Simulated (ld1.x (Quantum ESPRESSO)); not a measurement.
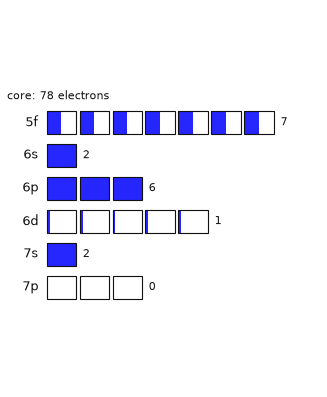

*The valence shells of the reference configuration: a box for each of the 2l + 1 orbitals, shaded by the share of the shell that is filled, with the electron count at the right.*

Pseudopotential generation for Cm

Curium (Cm, Z = 96), core [Xe] 4f14 5d10, reference valence 5f7 6s2 6p6 6d1 7s2 7p0, valence charge 18. Level asked for: TM potential, BLYP, scalar-relativistic, made with ld1.x (Quantum ESPRESSO) 7.5.

### Input file
```
 &input
   title='Cm', zed=96., rel=1, dft='BLYP', iswitch=3,
   config='[Rn] 5f7 6d1 7s2 7p0',
   nld=4, rlderiv=3.25, eminld=-6.0, emaxld=5.0, deld=0.02
 /
 &inputp
   pseudotype=2, tm=.true., lloc=3,
   nlcc=.false.,
   file_pseudopw='Cm.UPF', file_wfcaegen='ae.wfc', file_wfcncgen='nc.wfc', file_beta='beta', file_chi='chi'
 /
4
6S  1  0   2.00   0.00  1.40  1.40  0.0
6P  2  1   6.00   0.00  2.90  2.90  0.0
6D  3  2   1.00   0.00  3.00  3.00  0.0
5F  4  3   7.00   0.00  1.35  1.35  0.0
 &test
   configts(1)='5f7 6s2 6p6 6d1 7s2 7p0'
 /
```

Hardware: 1 CPU thread, shared host.

Run as:
```bash
ld1.x < Cm.in > Cm.out
```

### Log
```
     Program LD1 v.7.5
     --------------------------- All-electron run ----------------------------

     Cm
     scalar relativistic calculation

     atomic number is 96.00
     dft =BLYP   lsd =0 sic =0 latt =0  beta=0.20 tr2=1.0E-14
     Exchange-correlation= BLYP
                           (   1   3   1   3   0   0   0)
     mesh =1295 r(mesh) = 100.54967 a.u. xmin = -7.00 dx = 0.01250
     1 Ry =  13.60569312 eV, c = 137.03599908

     n l     nl                  e(Ry)          e(Ha)          e(eV)
     1 0     1S 1( 2.00)     -9481.0378     -4740.5189   -128996.0903
     2 0     2S 1( 2.00)     -1802.3432      -901.1716    -24522.1285
     2 1     2P 1( 6.00)     -1471.9378      -735.9689    -20026.7337
     3 0     3S 1( 2.00)      -461.4484      -230.7242     -6278.3260
     3 1     3P 1( 6.00)      -370.7541      -185.3771     -5044.3666
     4 0     4S 1( 2.00)      -120.6786       -60.3393     -1641.9154
     4 1     4P 1( 6.00)       -91.1368       -45.5684     -1239.9790
     3 2     3D 1(10.00)      -297.6815      -148.8408     -4050.1633
     5 0     5S 1( 2.00)       -27.5006       -13.7503      -374.1641
     5 1     5P 1( 6.00)       -18.1703        -9.0852      -247.2201
     4 2     4D 1(10.00)       -63.3517       -31.6759      -861.9443
     6 0     6S 1( 2.00)        -4.1047        -2.0524       -55.8478
     5 2     5D 1(10.00)        -8.8750        -4.4375      -120.7502
     4 3     4F 1(14.00)       -34.5485       -17.2743      -470.0564
     6 1     6P 1( 6.00)        -1.8911        -0.9456       -25.7302
     5 3     5F 1( 7.00)        -0.4809        -0.2404        -6.5423
     6 2     6D 1( 1.00)        -0.1375        -0.0688        -1.8714
     7 0     7S 1( 2.00)        -0.3242        -0.1621        -4.4111
     7 1     7P 1( 0.00)        -0.0747        -0.0374        -1.0164

     final scf error:  7.4E-15 reached in  29 iterations

     Etot =  -62454.002908 Ry,  -31227.001454 Ha, -849729.997875 eV

     Ekin =   75037.755195 Ry,   37518.877598 Ha, 1020940.669823 eV
     Encl = -159532.121290 Ry,  -79766.060645 Ha,-2170545.085536 eV
     Eh   =   23062.957823 Ry,   11531.478911 Ha,  313787.526644 eV
     Exc  =   -1022.594636 Ry,    -511.297318 Ha,  -13913.108807 eV

     normalization and overlap integrals

     s(1S/1S) =  1.000000  <r> =   0.0128  <r2> =    0.0002  r(max) =   0.0075
     s(2S/2S) =  1.000000  <r> =   0.0536  <r2> =    0.0034  r(max) =   0.0450
     s(2P/2P) =  1.000000  <r> =   0.0506  <r2> =    0.0031  r(max) =   0.0392
     s(3S/3S) =  1.000000  <r> =   0.1385  <r2> =    0.0220  r(max) =   0.1285
     s(3P/3P) =  1.000000  <r> =   0.1439  <r2> =    0.0240  r(max) =   0.1318
     s(4S/4S) =  1.000000  <r> =   0.2986  <r2> =    0.1006  r(max) =   0.2860
     s(4P/4P) =  1.000000  <r> =   0.3238  <r2> =    0.1190  r(max) =   0.3082
     s(3D/3D) =  1.000000  <r> =   0.1312  <r2> =    0.0201  r(max) =   0.1079
     s(5S/5S) =  1.000000  <r> =   0.6126  <r2> =    0.4193  r(max) =   0.5831
     s(5P/5P) =  1.000000  <r> =   0.6922  <r2> =    0.5376  r(max) =   0.6526
     s(4D/4D) =  1.000000  <r> =   0.3351  <r2> =    0.1291  r(max) =   0.3082
     s(6S/6S) =  1.000000  <r> =   1.3430  <r2> =    2.0156  r(max) =   1.2345
     s(5D/5D) =  1.000000  <r> =   0.8043  <r2> =    0.7344  r(max) =   0.7303
     s(4F/4F) =  1.000000  <r> =   0.3275  <r2> =    0.1250  r(max) =   0.2653
     s(6P/6P) =  1.000000  <r> =   1.6838  <r2> =    3.1982  r(max) =   1.4891
     s(5F/5F) =  1.000000  <r> =   1.2328  <r2> =    1.8844  r(max) =   0.9145
     s(6D/6D) =  1.000000  <r> =   3.2251  <r2> =   12.8109  r(max) =   2.2777
     s(7S/7S) =  1.000000  <r> =   3.8257  <r2> =   16.6343  r(max) =   3.2322
     s(7P/7P) =  1.000000  <r> =   6.1589  <r2> =   44.2442  r(max) =   4.8825

     ------------------------ End of All-electron run ------------------------

     --------------------- Generating NC pseudopotential ---------------------

      Generating local pot.: lloc=3, matching radius rcloc =   1.3500

      Wfc   6S  rcut= 1.399  Using Troullier-Martins method

      Wfc   6P  rcut= 2.888  Using Troullier-Martins method

      Wfc   6D  rcut= 3.036  Using Troullier-Martins method

       Warning: n=2, l=0 expected 1 nodes, found 2
       Setting wfc to zero for this iteration
       (This warning will only be printed once per wavefunction)

     ------------------- End of pseudopotential generation -------------------

     --------------------------- All-electron run ----------------------------

     Cm
     scalar relativistic calculation

     atomic number is 96.00
     dft =BLYP   lsd =0 sic =0 latt =0  beta=0.20 tr2=1.0E-14
     Exchange-correlation= BLYP
                           (   1   3   1   3   0   0   0)
     mesh =1295 r(mesh) = 100.54967 a.u. xmin = -7.00 dx = 0.01250
     1 Ry =  13.60569312 eV, c = 137.03599908

     n l     nl                  e(Ry)          e(Ha)          e(eV)
     1 0     1S 1( 2.00)     -9481.0378     -4740.5189   -128996.0903
     2 0     2S 1( 2.00)     -1802.3432      -901.1716    -24522.1285
     2 1     2P 1( 6.00)     -1471.9378      -735.9689    -20026.7337
     3 0     3S 1( 2.00)      -461.4484      -230.7242     -6278.3260
     3 1     3P 1( 6.00)      -370.7541      -185.3771     -5044.3666
     4 0     4S 1( 2.00)      -120.6786       -60.3393     -1641.9154
     4 1     4P 1( 6.00)       -91.1368       -45.5684     -1239.9790
     3 2     3D 1(10.00)      -297.6815      -148.8408     -4050.1633
     5 0     5S 1( 2.00)       -27.5006       -13.7503      -374.1641
     5 1     5P 1( 6.00)       -18.1703        -9.0852      -247.2201
     4 2     4D 1(10.00)       -63.3517       -31.6759      -861.9443
     6 0     6S 1( 2.00)        -4.1047        -2.0524       -55.8478
     5 2     5D 1(10.00)        -8.8750        -4.4375      -120.7502
     4 3     4F 1(14.00)       -34.5485       -17.2743      -470.0564
     6 1     6P 1( 6.00)        -1.8911        -0.9456       -25.7302
     5 3     5F 1( 7.00)        -0.4809        -0.2404        -6.5423
     6 2     6D 1( 1.00)        -0.1375        -0.0688        -1.8714
     7 0     7S 1( 2.00)        -0.3242        -0.1621        -4.4111
     7 1     7P 1( 0.00)        -0.0747        -0.0374        -1.0164

     final scf error:  7.4E-15 reached in  29 iterations

     Etot =  -62454.002908 Ry,  -31227.001454 Ha, -849729.997875 eV

     Ekin =   75037.755195 Ry,   37518.877598 Ha, 1020940.669823 eV
     Encl = -159532.121290 Ry,  -79766.060645 Ha,-2170545.085536 eV
     Eh   =   23062.957823 Ry,   11531.478911 Ha,  313787.526644 eV
     Exc  =   -1022.594636 Ry,    -511.297318 Ha,  -13913.108807 eV

     normalization and overlap integrals

     s(1S/1S) =  1.000000  <r> =   0.0128  <r2> =    0.0002  r(max) =   0.0075
     s(2S/2S) =  1.000000  <r> =   0.0536  <r2> =    0.0034  r(max) =   0.0450
     s(2P/2P) =  1.000000  <r> =   0.0506  <r2> =    0.0031  r(max) =   0.0392
     s(3S/3S) =  1.000000  <r> =   0.1385  <r2> =    0.0220  r(max) =   0.1285
     s(3P/3P) =  1.000000  <r> =   0.1439  <r2> =    0.0240  r(max) =   0.1318
     s(4S/4S) =  1.000000  <r> =   0.2986  <r2> =    0.1006  r(max) =   0.2860
     s(4P/4P) =  1.000000  <r> =   0.3238  <r2> =    0.1190  r(max) =   0.3082
     s(3D/3D) =  1.000000  <r> =   0.1312  <r2> =    0.0201  r(max) =   0.1079
     s(5S/5S) =  1.000000  <r> =   0.6126  <r2> =    0.4193  r(max) =   0.5831
     s(5P/5P) =  1.000000  <r> =   0.6922  <r2> =    0.5376  r(max) =   0.6526
     s(4D/4D) =  1.000000  <r> =   0.3351  <r2> =    0.1291  r(max) =   0.3082
     s(6S/6S) =  1.000000  <r> =   1.3430  <r2> =    2.0156  r(max) =   1.2345
     s(5D/5D) =  1.000000  <r> =   0.8043  <r2> =    0.7344  r(max) =   0.7303
     s(4F/4F) =  1.000000  <r> =   0.3275  <r2> =    0.1250  r(max) =   0.2653
     s(6P/6P) =  1.000000  <r> =   1.6838  <r2> =    3.1982  r(max) =   1.4891
     s(5F/5F) =  1.000000  <r> =   1.2328  <r2> =    1.8844  r(max) =   0.9145
     s(6D/6D) =  1.000000  <r> =   3.2251  <r2> =   12.8109  r(max) =   2.2777
     s(7S/7S) =  1.000000  <r> =   3.8257  <r2> =   16.6343  r(max) =   3.2322
     s(7P/7P) =  1.000000  <r> =   6.1589  <r2> =   44.2442  r(max) =   4.8825

     ------------------------ End of All-electron run ------------------------

     Computing logarithmic derivative in   3.25249

       Warning: n=2, l=1 expected 0 nodes, found 1
       Setting wfc to zero for this iteration
       (This warning will only be printed once per wavefunction)

       Warning: n=4, l=3 expected 0 nodes, found 1
       Setting wfc to zero for this iteration
       (This warning will only be printed once per wavefunction)

       Warning: n=3, l=2 expected 0 nodes, found 2
       Setting wfc to zero for this iteration
       (This warning will only be printed once per wavefunction)

       Warning: n=1, l=0 expected 0 nodes, found 1
       Setting wfc to zero for this iteration
       (This warning will only be printed once per wavefunction)

     Message from routine run_pseudo:
     Warning: convergence not achieved

       Warning: n=3, l=1 expected 1 nodes, found 5
       Setting wfc to zero for this iteration
       (This warning will only be printed once per wavefunction)

     Computing logarithmic derivative in   3.25249
     Computing the partial wave expansion
     R is outside the sphere for l=    0 j= 0.00
     R is outside the sphere for l=    1 j= 0.00
     R is outside the sphere for l=    2 j= 0.00
       no projector for channel:   3

     ---------------------- Testing the pseudopotential ----------------------

     Cm
     scalar relativistic calculation

     atomic number is 96.00   valence charge is 18.00
     dft =BLYP   lsd =0 sic =0 latt =0  beta=0.20 tr2=1.0E-14
     mesh =1295 r(mesh) = 100.54967 xmin = -7.00 dx = 0.01250

     n l     nl             e AE (Ry)        e PS (Ry)    De AE-PS (Ry)
     4 3     5F   1( 7.00)       -0.48085       -0.00000       -0.48085  !
     1 0     6S   1( 2.00)       -4.10473       -3.81314       -0.29159  !
     2 1     6P   1( 6.00)       -1.89113       -0.00491       -1.88622  !
     3 2     6D   1( 1.00)       -0.13755       -0.00000       -0.13755  !
     2 0     7S   1( 2.00)       -0.32421       -0.54792        0.22371  !
     3 1     7P   1( 0.00)       -0.07470       -0.07470        0.00000

     eps = 5.5E+02  iter =201

     Etot =  -62454.002908 Ry,  -31227.001454 Ha, -849729.997875 eV
     Etotps =   -23.235835 Ry,     -11.617918 Ha,    -316.139643 eV

     Ekin =     102.126244 Ry,      51.063122 Ha,    1389.498337 eV
     Encl =    -137.380403 Ry,     -68.690202 Ha,   -1869.155610 eV
     Ehrt =      15.928215 Ry,       7.964107 Ha,     216.714405 eV
     Ecxc =      -3.909891 Ry,      -1.954945 Ha,     -53.196775 eV

     ---------------------- End of pseudopotential test ----------------------
```

### What the run reported

| quantity | value |
| --- | --- |
| outcome | not converged |
| wall time | 3.2 s |

### Diagnosis

The pseudo-atom did not reach self-consistency.
